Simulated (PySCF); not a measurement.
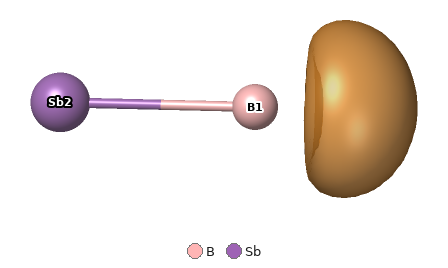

*BSb (charge −1, doublet). Isosurface of the electron localisation function at 0.9 (orange), seen from one side. Only the valence region is drawn (cores and ρ < 0.01 e/Å³ removed).*

⟨S²⟩ = 0.80, above the pure value of 0.75; core potentials replace the inner electrons of Sb.

All numbers below come from PySCF, PBE0/def2-SVPD, non-relativistic Hamiltonian with scalar-relativistic core potentials where named, at a bond length of 2.007 Å.

Question: Identify the bonds, lone pairs and shells in this picture.

Answer: The ELF exceeds this value in one lobe on B, pointing away from the bonds (non-bonding electrons).

Values along some short contacts:
B–Sb (2.01 Å): the ELF peaks at about 0.75 in the valence shell of B, 0.7 Å from its nucleus, and drops to about 0.20 between the two atoms.
